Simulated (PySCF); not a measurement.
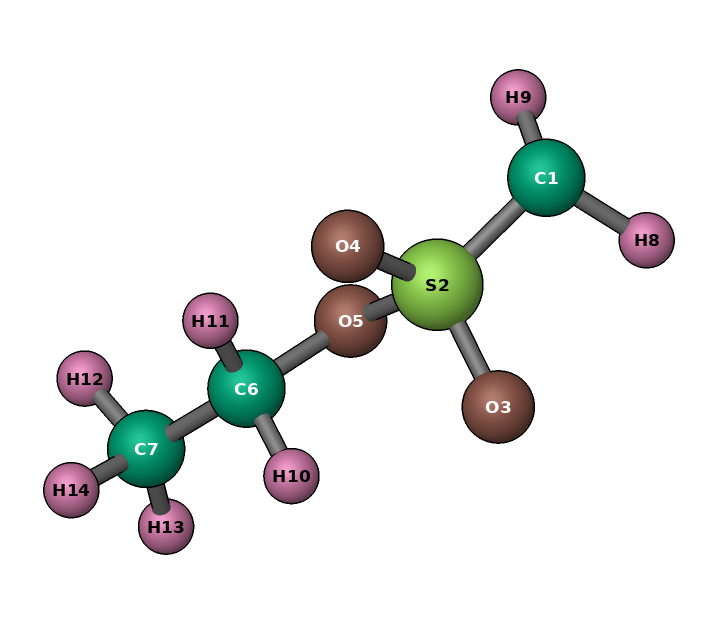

State: charge −1, singlet. Geometry: a distorted geometry made from a computed GFN2-xTB structure, not a minimum. Level of theory: GIAO PBE0/pcSseg-1 NMR shielding, non-relativistic, gas phase (PySCF 2.14.0). Principal shieldings σ11 ≤ σ22 ≤ σ33, span Ω = σ33 − σ11, skew κ = 3(σiso − σ22)/Ω.

Question: Which O atom has the most anisotropic shielding?

Answer: O5, with a span of 247 ppm.

Give the shielding tensors of the O atoms.

```json
{"atom": "O3", "σ11": "70.4", "σ22": "100.4", "σ33": "189.8", "σiso": "120.2", "Ω": "119.4", "κ": "0.50"}
{"atom": "O4", "σ11": "9.6", "σ22": "77.2", "σ33": "123.7", "σiso": "70.2", "Ω": "114.1", "κ": "−0.19"}
{"atom": "O5", "σ11": "6.6", "σ22": "97.8", "σ33": "253.2", "σiso": "119.2", "Ω": "246.6", "κ": "0.26"}
```

Shieldings and span in ppm.

Timing: the PBE0/pcSseg-1 NMR shielding run behind this (14 atoms in its input) took 34 s (wall time) on one thread (processor not recorded).
